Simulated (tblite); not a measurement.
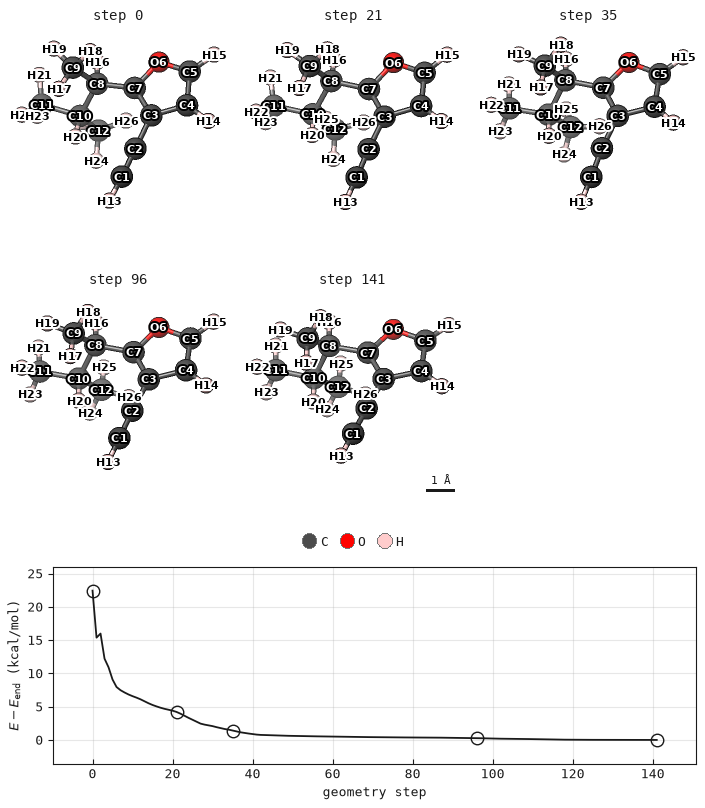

Frames of a relaxation of C₁₁H₁₄O, marked on the history of the run. The picture is a ball-and-stick view, seen at a tilt.

Computed with GFN2-xTB geometry optimisation, gas phase in tblite. 

> Describe the path.

The energy falls by 22.4 kcal/mol in 141 geometry steps. The atom that moves furthest after the best rigid fit is H25 (1.20 Å). By element the largest moves are H 1.20 Å, C 0.55 Å, O 0.31 Å. Among the contacts that change: C8–C10 1.487 → 1.544 Å, C5–O6 1.291 → 1.347 Å, C3–C4 1.385 → 1.427 Å, C8–H16 1.134 → 1.096 Å. Among the angles between lasting bonds that change: C9–C8–H16 102.4° → 109.1°, O6–C5–H15 123.7° → 117.2°, H24–C12–H26 114.5° → 108.1°. Groups turn about C10–C12 by about 45°, C10–C11 by about 40°, C8–C9 by about 25°. From step 0 to 21: H23 moves most (0.36 Å), energy −18.2 kcal/mol. From step 21 to 35: H21 moves most (0.47 Å), energy −2.79 kcal/mol. From step 35 to 96: H atoms move most (0.37 Å), energy −1.15 kcal/mol. From step 96 to 141: H13 moves most (0.48 Å), energy −0.27 kcal/mol.

```json
{"step": "0", "E − E(0), kcal/mol": "0.00"}
{"step": "1", "E − E(0), kcal/mol": "-7.06"}
{"step": "2", "E − E(0), kcal/mol": "-6.45"}
{"step": "3", "E − E(0), kcal/mol": "-10.22"}
{"step": "4", "E − E(0), kcal/mol": "-11.51"}
{"step": "5", "E − E(0), kcal/mol": "-13.35"}
{"step": "6", "E − E(0), kcal/mol": "-14.48"}
{"step": "7", "E − E(0), kcal/mol": "-14.96"}
{"step": "8", "E − E(0), kcal/mol": "-15.30"}
{"step": "9", "E − E(0), kcal/mol": "-15.60"}
{"step": "10", "E − E(0), kcal/mol": "-15.85"}
{"step": "17", "E − E(0), kcal/mol": "-17.59"}
{"step": "24", "E − E(0), kcal/mol": "-19.11"}
{"step": "31", "E − E(0), kcal/mol": "-20.51"}
{"step": "38", "E − E(0), kcal/mol": "-21.38"}
{"step": "44", "E − E(0), kcal/mol": "-21.71"}
{"step": "51", "E − E(0), kcal/mol": "-21.83"}
{"step": "58", "E − E(0), kcal/mol": "-21.90"}
{"step": "65", "E − E(0), kcal/mol": "-21.97"}
{"step": "72", "E − E(0), kcal/mol": "-22.02"}
{"step": "79", "E − E(0), kcal/mol": "-22.06"}
{"step": "86", "E − E(0), kcal/mol": "-22.08"}
{"step": "93", "E − E(0), kcal/mol": "-22.13"}
{"step": "100", "E − E(0), kcal/mol": "-22.22"}
{"step": "107", "E − E(0), kcal/mol": "-22.28"}
{"step": "113", "E − E(0), kcal/mol": "-22.33"}
{"step": "120", "E − E(0), kcal/mol": "-22.40"}
{"step": "127", "E − E(0), kcal/mol": "-22.42"}
{"step": "134", "E − E(0), kcal/mol": "-22.42"}
{"step": "141", "E − E(0), kcal/mol": "-22.43"}
```

Cost: the GFN2-xTB geometry optimisation behind this (26 atoms in its input) took 0.98 s of wall time on 2 threads of AMD EPYC 9R45, with a peak memory of 0.19 GiB. The host was shared with other jobs, which can slow a run.
